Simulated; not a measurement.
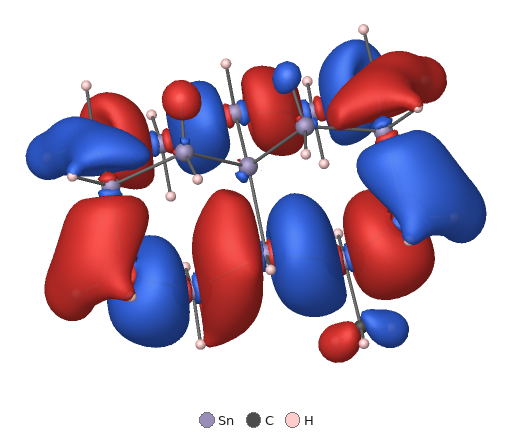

Figure 1: CH₂₆Sn₁₅ (Sn15H24 off disc) (charge +1, doublet). The HOMO (β) at ±0.03 Å⁻³ᐟ² (red and blue are the two phases), seen across its widest extent.

Geometry: PBE-D4/def2-SVP; core potentials replace the inner electrons of Sn.

Level of theory: UKS PBE0-D4/def2-SVP.

```xyz
42

Sn   -4.7874    1.8984    0.1852
Sn    1.6114   -4.5129    0.1287
Sn   -1.6315   -1.3867   -0.2991
Sn   -1.2771    1.7159    3.1728
Sn    1.5000   -1.0009    3.1624
Sn    1.8700    2.1175   -0.2700
Sn   -1.3768    5.2758    0.1824
Sn    5.0278   -1.1464    0.1791
Sn   -3.4458    0.2770   -1.6814
Sn   -2.9691    3.4737    1.6581
Sn   -0.0004   -3.1797   -1.7580
Sn    3.2055   -2.7349    1.6324
Sn    0.2250    3.9169   -1.6880
Sn    3.6948    0.4900   -1.6784
Sn    0.1087    0.3637    1.0527
C    -1.2176   -4.5357   -2.9512
H    -5.8685    2.9843   -0.6202
H    -5.6780    0.9170    1.2959
H     2.7041   -5.6068   -0.6530
H     0.6289   -5.4007    1.2428
H    -2.4550   -2.1974    1.0018
H    -2.1568    0.5633    4.1222
H    -0.1480    2.5418    4.1958
H     0.3720   -1.8495    4.1684
H     2.3678    0.1442    4.1313
H     2.6852    2.9294    1.0341
H    -2.4576    6.3642   -0.6202
H    -0.3866    6.1593    1.2908
H     6.1232   -2.2199   -0.6238
H     5.8991   -0.1570    1.2982
H    -4.5528   -0.7076   -2.5774
H    -2.5300    1.2447   -2.7876
H    -3.7871    4.3028    2.9567
H    -1.8275   -3.9425   -3.6588
H    -0.5455   -5.2105   -3.5152
H    -1.8761   -5.1298   -2.2909
H     1.0028   -2.1902   -2.7738
H     4.0159   -3.5734    2.9303
H    -0.7505    2.9765   -2.7658
H     1.2059    5.0045   -2.6086
H     2.7677   -0.4814   -2.7710
H     4.7845    1.4837   -2.5828
```

Q: Where does this orbital lie, and at what energy?

A: Its weight (Hirshfeld) is mainly on Sn11 (about 15 %), Sn3 (about 15 %), Sn9 (about 15 %), Sn2 (about 10 %) and Sn1 (about 10 %). Its energy is −9.34 eV.

Cost: the PBE0-D4/def2-SVP single point behind this (42 atoms in its input) took 9.5 s (wall time) on one NVIDIA H100 GPU, with 2 threads of AMD EPYC 7R13. The command was `dft run in.yaml --threads 2 --pin off --events-out ev --progress --plain --max-ram 20480MiB --backend cuda --devices 0, --max-vram 18GiB`. The host and GPU were shared, and the program was a development build.
